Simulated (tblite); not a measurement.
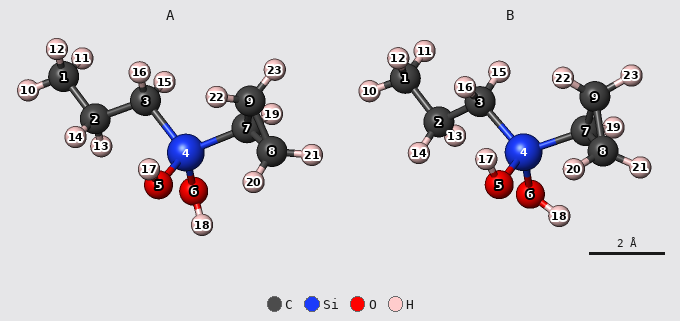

Two geometries of C₆H₁₄O₂Si, drawn at one scale. One is the start of a relaxation, the other its converged end. Style: ball-and-stick. Shown at a tilt.

Computed with GFN2-xTB geometry optimisation, gas phase (tblite 0.8.0). 

Q: Which one is relaxed?

A: Structure A is the relaxed one. H16 moves most after the best rigid fit: 0.69 Å. By element the largest moves are H 0.69 Å, C 0.34 Å, O 0.19 Å, Si 0.08 Å. Near-neighbour distances that change, for instance: Si4–O6 1.724 → 1.625 Å, Si4–O5 1.705 → 1.640 Å, C9–H23 1.141 → 1.080 Å, O5–H17 1.008 → 0.952 Å. Among the angles between lasting bonds that change: Si4–O5–H17 106.1° → 120.2°, Si4–O6–H18 109.9° → 119.6°, Si4–C7–C8 112.6° → 120.5°. Among other motions, torsion angles change about Si4–O6 by about 40°, C3–Si4 by about 25°. Over 162 geometry steps the energy falls by 88.3 kJ/mol.

The GFN2-xTB geometry optimisation behind this (23 atoms in its input) took 1.5 s (wall time) on one thread of Arm Neoverse V1, with a peak memory of 0.18 GiB. The host was shared, so the time is rough.
